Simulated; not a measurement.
**CH5ClSi2: geometry optimisation**

Aim: relax CH5ClSi2 at this level.

Computed with an electronic-structure code. Level: RKS B3LYP-D4/def2-TZVP.

## Step 1: Starting geometry

SMILES `[SiH3]C=[SiH]Cl`, 9 atoms, charge 0, spin multiplicity 1.

Atoms are counted from 1 here; the program's logs count them from 0.

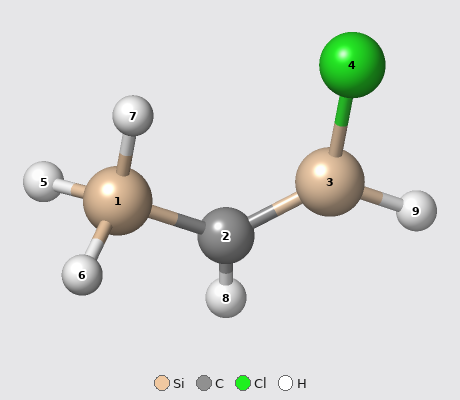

Start geometry, drawn with silicon light orange, carbon grey, chlorine green, hydrogen white; atoms are numbered from 1 in the order of the file.

Coordinates:

```xyz
9
CH5ClSi2
Si   -0.5368    1.0388   -0.8748
C    -0.5568   -0.2853    0.4288
Si    0.7747   -1.2140    0.9831
Cl    2.6918   -1.0003    0.2594
H    -1.4509    0.6920   -2.0242
H    -1.0086    2.3608   -0.3212
H     0.8585    1.2129   -1.4082
H    -1.5151   -0.5299    0.9249
H     0.7433   -2.2748    2.0321
```

## Step 2: Relaxation

input.yaml reads:

```yaml
crystal:
  periodic: [false, false, false]
  atoms:
    - { symbol: Si, position_ang: [-0.536847, 1.038761, -0.874802] }
    - { symbol: C, position_ang: [-0.556848, -0.285304, 0.428833] }
    - { symbol: Si, position_ang: [0.774744, -1.214049, 0.983125] }
    - { symbol: Cl, position_ang: [2.691791, -1.000317, 0.259416] }
    - { symbol: H, position_ang: [-1.450943, 0.691974, -2.024161] }
    - { symbol: H, position_ang: [-1.008604, 2.360779, -0.321221] }
    - { symbol: H, position_ang: [0.858475, 1.212851, -1.408203] }
    - { symbol: H, position_ang: [-1.515082, -0.529857, 0.924891] }
    - { symbol: H, position_ang: [0.743293, -2.274838, 2.032124] }
basis:
  gaussian: { orbitals: def2-TZVP }
hamiltonian:
  xc: { name: B3LYP }
  dispersion: d4
output:
  forces: true
relax:
  f_tol: 0.003
  max_steps: 120
```

Command:

```
dft run input.yaml --threads 1 --pin off --max-ram 2560MiB --backend cpu --events-out ev --progress --plain --runs-dir out
```

The log of the run:

```text
Warning: RAYON_NUM_THREADS=1 ignored (pool sized by the plan → 1); use --threads N
The last accepted step is kept in <dir> (removed where the run ends without a failure and the disk answers)
Engine: dft, aarch64-unknown-linux-gnu
Functional definition: B3LYP
  parameter a0 = 0.2
  parameter ax = 0.72
  parameter ac = 0.81
  exchange = (1 - a0 - ax)*slater_x + ax*b88_x + a0*exact_x
  correlation = (1 - ac)*vwn_rpa_c + ac*lyp_c
1185 factors; their error is unknown
mean field evaluation 1: about -29388.6678 eV, gradient 6.5e1 eV
mean field evaluation 2: about -29356.3049 eV, gradient 1.1e2 eV
mean field evaluation 4: about -29399.0927 eV, gradient 6.8e0 eV
mean field evaluation 8: about -29399.1981 eV, gradient 1.8e-1 eV
mean field evaluation 16: about -29399.2770 eV, gradient 2.5e-4 eV
mean field -29399.27699922 eV, -1080.4035021758 hartree, gradient 8.8e-6 eV, S^2 0.000000; 0 other end points of the search recorded, 0 dependent functions left out
the calculation of the forces begins
reference -29399.27729028 eV, -1080.4035128719 hartree; 28, 28 occupied and 144, 144 virtual orbitals, 1185 factors
relax step   1: F+E_penalty+E_count = -29399.67491719 eV  Δ(F+E_penalty+E_count) = +0.000e0 eV  max|allowed force component| = 5.276e-1 eV/Å  Δτ_max = 0.0000 Å  (29 SCF iters, accepted)
these checks for a lower state are left out or cut short: starts, cluster_reference, orbital_swaps, neighbouring_geometries, increment
1185 factors; their error is unknown
mean field -29399.31165856 eV, -1080.4047758829 hartree, gradient 1.3e-5 eV, S^2 0.000000; 0 other end points of the search recorded, 0 dependent functions left out
the calculation of the forces begins
reference -29399.31194805 eV, -1080.4047865216 hartree; 28, 28 occupied and 144, 144 virtual orbitals, 1185 factors
relax step   2: F+E_penalty+E_count = -29399.71202669 eV  Δ(F+E_penalty+E_count) = -3.711e-2 eV  max|allowed force component| = 2.262e-1 eV/Å  Δτ_max = 0.0285 Å  (32 SCF iters, accepted)
these checks for a lower state are left out or cut short: starts, cluster_reference, orbital_swaps, neighbouring_geometries, increment
1185 factors; their error is unknown
mean field evaluation 32: about -29399.3146 eV, gradient 1.3e-5 eV
mean field -29399.31462307 eV, -1080.4048848265 hartree, gradient 1.3e-5 eV, S^2 0.000000; 0 other end points of the search recorded, 0 dependent functions left out
the calculation of the forces begins
reference -29399.31491222 eV, -1080.4048954528 hartree; 28, 28 occupied and 144, 144 virtual orbitals, 1185 factors
relax step   3: F+E_penalty+E_count = -29399.71573982 eV  Δ(F+E_penalty+E_count) = -3.713e-3 eV  max|allowed force component| = 4.202e-2 eV/Å  Δτ_max = 0.0160 Å  (32 SCF iters, accepted)
these checks for a lower state are left out or cut short: starts, cluster_reference, orbital_swaps, neighbouring_geometries, increment
1185 factors; their error is unknown
mean field -29399.31500274 eV, -1080.4048987791 hartree, gradient 2.3e-5 eV, S^2 0.000000; 0 other end points of the search recorded, 0 dependent functions left out
the calculation of the forces begins
reference -29399.31529201 eV, -1080.4049094097 hartree; 28, 28 occupied and 144, 144 virtual orbitals, 1185 factors
relax step   4: F+E_penalty+E_count = -29399.71587156 eV  Δ(F+E_penalty+E_count) = -1.317e-4 eV  max|allowed force component| = 1.850e-2 eV/Å  Δτ_max = 0.0060 Å  (24 SCF iters, accepted)
these checks for a lower state are left out or cut short: starts, cluster_reference, orbital_swaps, neighbouring_geometries, increment
1185 factors; their error is unknown
mean field -29399.31579524 eV, -1080.4049279030 hartree, gradient 1.3e-5 eV, S^2 0.000000; 0 other end points of the search recorded, 0 dependent functions left out
the calculation of the forces begins
reference -29399.31608486 eV, -1080.4049385463 hartree; 28, 28 occupied and 144, 144 virtual orbitals, 1185 factors
relax step   5: F+E_penalty+E_count = -29399.71598655 eV  Δ(F+E_penalty+E_count) = -1.150e-4 eV  max|allowed force component| = 1.096e-2 eV/Å  Δτ_max = 0.0143 Å  (32 SCF iters, accepted)
these checks for a lower state are left out or cut short: starts, cluster_reference, orbital_swaps, neighbouring_geometries, increment
1185 factors; their error is unknown
mean field -29399.31593779 eV, -1080.4049331416 hartree, gradient 9.9e-6 eV, S^2 0.000000; 0 other end points of the search recorded, 0 dependent functions left out
the calculation of the forces begins
reference -29399.31622743 eV, -1080.4049437856 hartree; 28, 28 occupied and 144, 144 virtual orbitals, 1185 factors
relax step   6: F+E_penalty+E_count = -29399.71600336 eV  Δ(F+E_penalty+E_count) = -1.681e-5 eV  max|allowed force component| = 1.086e-2 eV/Å  Δτ_max = 0.0028 Å  (24 SCF iters, accepted)
these checks for a lower state are left out or cut short: starts, cluster_reference, orbital_swaps, neighbouring_geometries, increment
1185 factors; their error is unknown
mean field -29399.31590556 eV, -1080.4049319572 hartree, gradient 1.1e-5 eV, S^2 0.000000; 0 other end points of the search recorded, 0 dependent functions left out
the calculation of the forces begins
reference -29399.31619520 eV, -1080.4049426012 hartree; 28, 28 occupied and 144, 144 virtual orbitals, 1185 factors
relax step   7: F+E_penalty+E_count = -29399.71600701 eV  Δ(F+E_penalty+E_count) = -3.649e-6 eV  max|allowed force component| = 5.285e-3 eV/Å  Δτ_max = 0.0016 Å  (22 SCF iters, accepted)
these checks for a lower state are left out or cut short: starts, cluster_reference, orbital_swaps, neighbouring_geometries, increment
1185 factors; their error is unknown
mean field -29399.31589996 eV, -1080.4049317517 hartree, gradient 5.7e-5 eV, S^2 0.000000; 0 other end points of the search recorded, 0 dependent functions left out
the calculation of the forces begins
reference -29399.31618959 eV, -1080.4049423953 hartree; 28, 28 occupied and 144, 144 virtual orbitals, 1185 factors
relax step   8: F+E_penalty+E_count = -29399.71600993 eV  Δ(F+E_penalty+E_count) = -2.916e-6 eV  max|allowed force component| = 9.712e-4 eV/Å  Δτ_max = 0.0007 Å  (20 SCF iters, accepted)
1185 factors; their error is unknown
mean field evaluation 64: about -29399.3159 eV, gradient 5.7e-5 eV
mean field -29399.31589996 eV, -1080.4049317517 hartree, gradient 5.7e-5 eV, S^2 0.000000; 1 other end points of the search recorded, 0 dependent functions left out
the calculation of the forces begins
reference -29399.31618959 eV, -1080.4049423953 hartree; 28, 28 occupied and 144, 144 virtual orbitals, 1185 factors
Total energy: -29399.71629956 eV, -1080.4196461653 hartree
Atom 0 at    -0.537255     1.033982    -0.870374 Å, force    -0.000253    -0.000908     0.000914 eV/Å
Atom 1 at    -0.535679    -0.281736     0.418105 Å, force    -0.000357     0.000971    -0.000871 eV/Å
Atom 2 at     0.771755    -1.203376     0.974115 Å, force    -0.000417    -0.000334     0.000455 eV/Å
Atom 3 at     2.679766    -1.014468     0.282724 Å, force     0.000395     0.000092    -0.000123 eV/Å
Atom 4 at    -1.446122     0.686766    -1.992601 Å, force    -0.000031     0.000088    -0.000034 eV/Å
Atom 5 at    -1.003253     2.330189    -0.314796 Å, force     0.000048     0.000069    -0.000049 eV/Å
Atom 6 at     0.829604     1.217202    -1.410695 Å, force     0.000269     0.000100    -0.000223 eV/Å
Atom 7 at    -1.478418    -0.523272     0.904805 Å, force     0.000170    -0.000042    -0.000040 eV/Å
Atom 8 at     0.719581    -2.245286     2.008718 Å, force     0.000175    -0.000037    -0.000030 eV/Å
Dipole moment:     0.003207    -0.275252     0.268802 e Å
```

Run time: 78 s. Hardware: 1 thread of Arm Neoverse V2, shared host; peak memory 0.38 GiB.

Relaxation path:

```tsv
step	energy from step 1 (eV)	largest force component (eV/Å)
1	0.0000	0.5276
2	-0.0371	0.2262
3	-0.0408	0.0420
4	-0.0410	0.0185
5	-0.0411	0.0110
6	-0.0411	0.0109
7	-0.0411	0.0053
8	-0.0411	0.0010
```

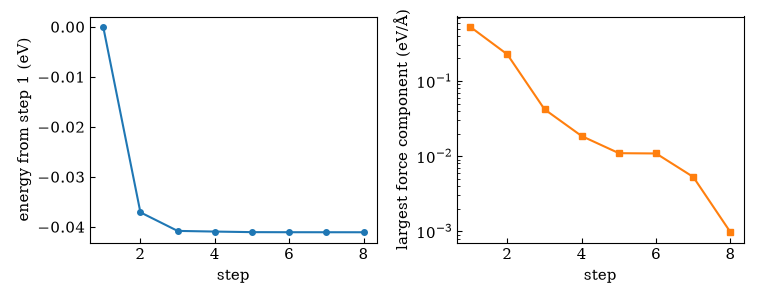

Energy and largest force along the relaxation.

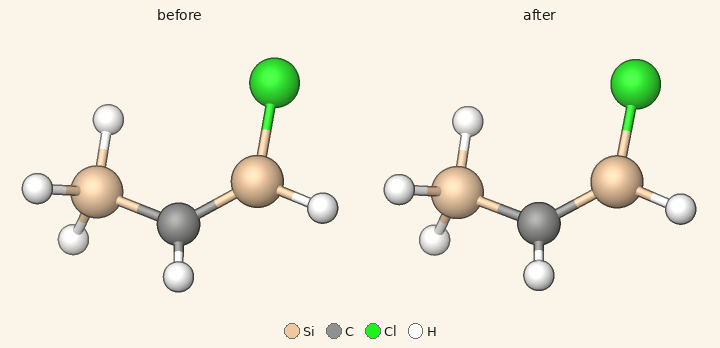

Before and after, at one scale.

Bond lengths before and after, largest changes first:

```tsv
bond	before (Å)	after (Å)	change (Å)
Si1–H5	1.509	1.485	-0.024
Si1–H6	1.509	1.485	-0.024
Si3–H9	1.492	1.469	-0.023
Si1–H7	1.504	1.481	-0.023
Si3–Cl4	2.060	2.038	-0.022
C2–Si3	1.716	1.694	-0.022
C2–H8	1.106	1.088	-0.018
Si1–C2	1.858	1.842	-0.017
```

## Step 3: Outcome

```
             quantity      value
        energy gained  0.0411 eV
root mean square move    0.031 Å
        dipole moment     1.85 D
```

Bond lengths: Si1–C2 1.842 Å, Si1–H5 1.485 Å, Si1–H6 1.485 Å, Si1–H7 1.481 Å, C2–Si3 1.694 Å, C2–H8 1.088 Å, Si3–Cl4 2.038 Å, Si3–H9 1.469 Å. Angles: C2–Si1–H5 111.2°, C2–Si1–H6 111.2°, C2–Si1–H7 110.0°, H5–Si1–H6 107.1°, H5–Si1–H7 108.5°, H6–Si1–H7 108.5°, Si1–C2–Si3 128.3°, Si1–C2–H8 118.1°, Si3–C2–H8 113.7°, C2–Si3–Cl4 124.1°, C2–Si3–H9 126.1°, Cl4–Si3–H9 109.7°. No frequencies were computed here.
